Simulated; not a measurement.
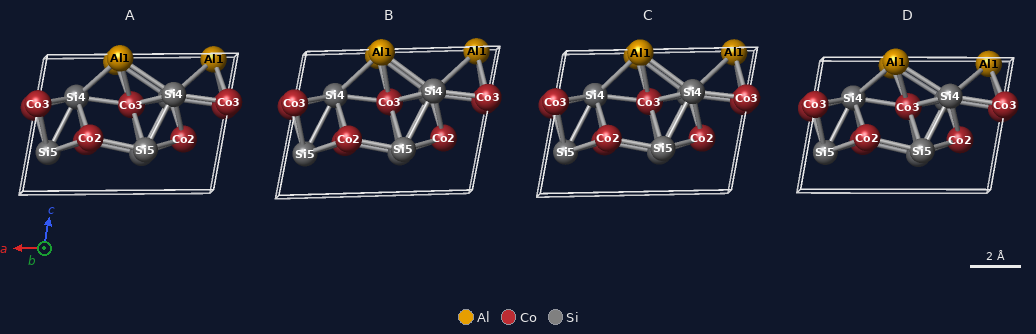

4 geometries from one relaxation of crystalline AlCo₂Si₂ (a generated structure, set up in Cm) (coarse preliminary run), in shuffled order. The picture is a ball-and-stick view of the conventional cell (2 times the calculation's cell), seen from a free direction. Lengths and directions refer to the drawn axes.

These are results of DFT PBE, scalar-relativistic, plane waves, PAW, not measurements. (plane-wave cutoff 420 eV; k-point mesh 6 × 6 × 4; occupations gaussian; smearing width 0.1 eV; collinear spin; cell and atoms relaxed; force threshold 0.04 eV/Å; at most 70 steps)

Order the frames from highest to lowest energy.

Answer. D, A, C, B. They are steps 0, 1, 2, 8, at +0.267 eV per cell of the calculation, +0.138 eV per cell of the calculation, +25.9 meV per cell of the calculation relative to the last. After 6 accepted moves (8 points after the start) the energy has fallen by 0.267 eV per cell of the calculation. Largest force component: 0.27 eV/Å at the start, 0.0079 eV/Å at the end. The pressure goes from 3.65 to 0.03 GPa. The SCF was repeated twice at an unchanged geometry on a basis and grid sized afresh for the cell, which shifted the energy by 9.5 meV per cell of the calculation at most. Al1 moves most relative to the cell: 0.11 Å along [−2 0 3]. By element the largest moves are Al 0.11 Å, Co 0.07 Å, Si 0.05 Å. Cell: a 7.704 → 7.847 Å (+1.9 %), b 3.129 → 2.867 Å (−8.4 %), c 5.432 → 5.941 Å (+9.4 %), β 99.9° → 102.6°. Volume +1.1 %. Near-neighbour distances that change, for instance: Al1–Si4 2.662 → 2.856 Å, Si4–Si5 2.486 → 2.671 Å, Co2–Co3 2.488 → 2.629 Å, Al1–Si5 2.662 → 2.763 Å. Bond angles that change, for instance: Si4–Co2–Si4 83.5° → 74.2°, Si5–Co2–Si5 85.5° → 77.6°, Si4–Co2–Si5 64.5° → 69.9°. The space group stays Cm (No. 8). The program noted that the starting moments weren't kept. The run may lie on a higher electronic state than the lowest, so the end point isn't shown to be the ground-state structure. The run took 2.3 min on 1 thread of Intel(R) Xeon(R) 6975P-C (Granite Rapids), on a shared host, peak memory 0.5 GiB.
